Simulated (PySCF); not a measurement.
# Excited-state calculation, with input and output: C₄H₇NSi

The run: excited-state calculation of C₄H₇NSi. Method and program: TDDFT PBE0/aug-pcSseg-1, vertical, gas phase, core orbitals frozen in the response (PySCF 2.14.0).

The geometry comes from this level: GFN2-xTB. It belongs to a series of runs on one base structure; here: PBE0/aug-pcSseg-1; 12 states; grid level 3.

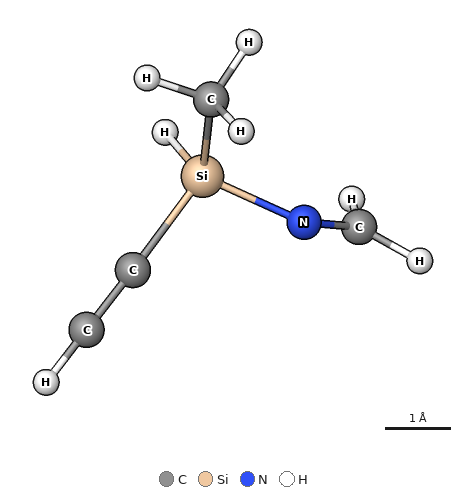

**Figure 1.** The structure as given in the input (ball-and-stick view, seen at a tilt).

Input file:
```
{"job": {"kind": "uv", "xc": "PBE0", "basis": "aug-pcSseg-1", "nstates": 12, "ntriplets": 0, "tda": false, "grid": 3}, "charge": 0, "multiplicity": 1}
C     -0.811557     2.880265     0.056916
C     -0.484074     1.737921     0.233729
Si    -0.009881    -0.028441     0.533699
C     -1.507794    -1.163894     0.279896
N      1.048795    -0.374318    -0.787918
C      2.230623    -0.752454    -0.890567
H     -1.097521     3.880525    -0.102882
H      0.524210    -0.144812     1.902844
H     -1.866769    -1.106531    -0.742845
H     -1.270375    -2.202235     0.492147
H     -2.320632    -0.868105     0.935492
H      2.900475    -0.957482    -0.048830
H      2.660111    -0.899954    -1.879408
```

The first line tells a small driver script what to run in PySCF; the rest is the geometry in Å.

Machine: 1 CPU thread, shared host.

Command:
```bash
OMP_NUM_THREADS=1 python <driver script> task.json out
```

What the program printed:
```
coarse grid: 11376 points
cycle   1  E = -500.2969688617  dE =  5.641e-01  |g| = 5.633e-01  |ddm| = 5.488e+00
cycle   2  E = -500.2078318643  dE =  8.914e-02  |g| = 8.332e-01  |ddm| = 1.777e+00
cycle   3  E = -500.3674988650  dE = -1.597e-01  |g| = 1.909e-01  |ddm| = 1.131e+00
cycle   4  E = -500.3757372547  dE = -8.238e-03  |g| = 4.028e-02  |ddm| = 2.768e-01
cycle   5  E = -500.3759291985  dE = -1.919e-04  |g| = 3.083e-02  |ddm| = 8.999e-02
cycle   6  E = -500.3761608925  dE = -2.317e-04  |g| = 3.140e-03  |ddm| = 3.489e-02
cycle   7  E = -500.3761633196  dE = -2.427e-06  |g| = 1.029e-03  |ddm| = 7.468e-03
final grid: 158216 points
cycle   8  E = -500.4114411240  dE = -2.556e-05  |g| = 6.673e-03  |ddm| = 1.048e-01
cycle   9  E = -500.4114373276  dE =  3.796e-06  |g| = 7.825e-03  |ddm| = 1.750e-02
cycle  10  E = -500.4114520948  dE = -1.477e-05  |g| = 1.441e-03  |ddm| = 9.772e-03
cycle  11  E = -500.4114525272  dE = -4.324e-07  |g| = 3.737e-04  |ddm| = 1.817e-03
cycle  12  E = -500.4114525555  dE = -2.831e-08  |g| = 1.393e-04  |ddm| = 5.746e-04
cycle  13  E = -500.4114525597  dE = -4.218e-09  |g| = 5.853e-05  |ddm| = 2.085e-04
cycle  14  E = -500.4114525605  dE = -8.173e-10  |g| = 1.183e-05  |ddm| = 9.524e-05
```

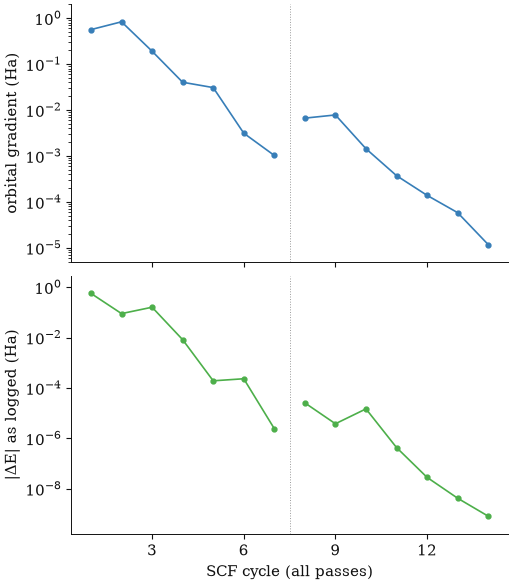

**Figure 2.** Convergence of the self-consistent field: orbital gradient and size of the energy change against the SCF cycle. The dotted line marks the change from a coarse to the final integration grid. The first 7 cycles use a coarse grid, the final grid takes over at cycle 8, and the field converges after 14 cycles in all.

```
converged SCF energy = -500.4114525605

Static polarisability (au): isotropic 81.935, principal 66.660 79.891 99.255

Singlet excitations
state   eV       nm        f      main configurations
  1   3.9963    310.2   0.00025   H->L 0.97
  2   5.8543    211.8   0.00881   H->L+2 0.36, H-1->L 0.29, H->L+1 0.20
  3   5.8629    211.5   0.02266   H-1->L 0.46, H->L+2 0.21, H->L+1 0.14
  4   6.0352    205.4   0.02130   H->L+1 0.52, H->L+2 0.35
  5   6.1171    202.7   0.01873   H-2->L 0.70
  6   6.2205    199.3   0.00704   H->L+3 0.77, H->L+4 0.13
  7   6.3954    193.9   0.00491   H-2->L+3 0.24, H-2->L+2 0.17, H-2->L+1 0.14
  8   6.5946    188.0   0.01506   H->L+4 0.28, H->L+5 0.22, H-1->L+2 0.13
  9   6.6017    187.8   0.01585   H-1->L+2 0.19, H->L+5 0.18, H->L+4 0.14
 10   6.6548    186.3   0.02398   H-2->L+2 0.25, H-2->L 0.20, H-1->L+2 0.12
 11   6.7032    185.0   0.02594   H->L+5 0.36, H->L+4 0.32, H->L+6 0.22
 12   6.7674    183.2   0.02372   H->L+6 0.61, H->L+7 0.17, H->L+5 0.14
```

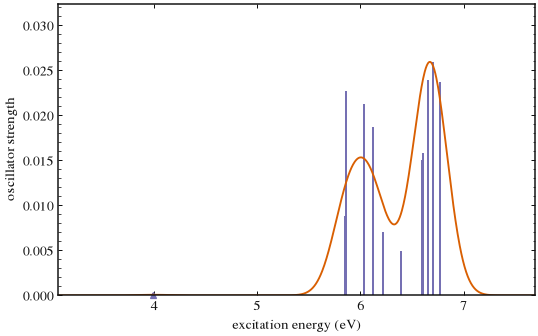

**Figure 3.** Computed excitations as sticks (degenerate states added up, dark ones marked on the axis), with a Gaussian envelope of 0.35 eV full width at half maximum, scaled to the tallest. Of the 12 states the lowest lies at 4.00 eV (f = 0.000); the strongest line is at 6.70 eV, or 185 nm (f = 0.026).

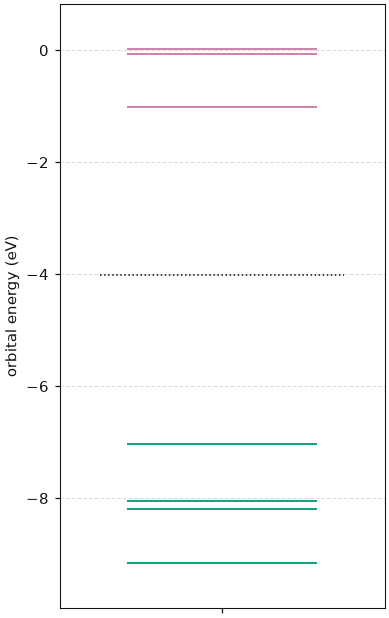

**Figure 4.** Orbital energies near the frontier; the dotted line parts filled from empty levels, and levels within 0.02 eV of each other stand side by side. Highest filled −7.03 eV, lowest empty −1.01 eV, 6.02 eV apart.

Results in brief:

```csv
quantity,value
outcome,converged
total energy,−500.411453 hartree
HOMO,−7.03 eV
LUMO,−1.01 eV
dipole moment,1.06 D
mean polarisability,81.94 a.u.
lowest excitation,4.00 eV
wall time,28 s
peak memory,0.83 GiB
```

Remarks:

Settings chosen away from the usual ones: PBE0/aug-pcSseg-1; 12 states; grid level 3.

Hardware: one thread of Arm Neoverse V2. The machine was shared with other jobs.
